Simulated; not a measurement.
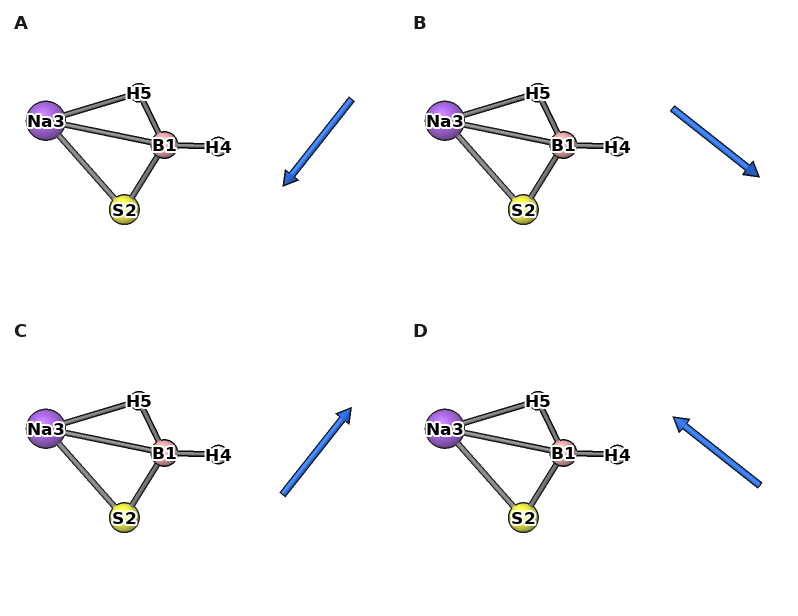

The same molecule four times, each with an arrow. The computed structure is the end point of a PBE0-D4/def2-TZVP optimisation. No frequency run is at hand to confirm it as a minimum. Method: RKS PBE0-D4/def2-TZVP.

Which arrow points along the dipole moment, from the negative to the positive end?

Answer. D. The dipole moment is 8.07 D; it points from the side of H4 to the side of Na3 (the outermost atoms at the two ends).

Run time: the PBE0-D4/def2-TZVP relaxation behind this (5 atoms in its input) needed 21 s of wall time on 2 threads of Arm Neoverse V2. The host was shared with other jobs. The program was a development build.
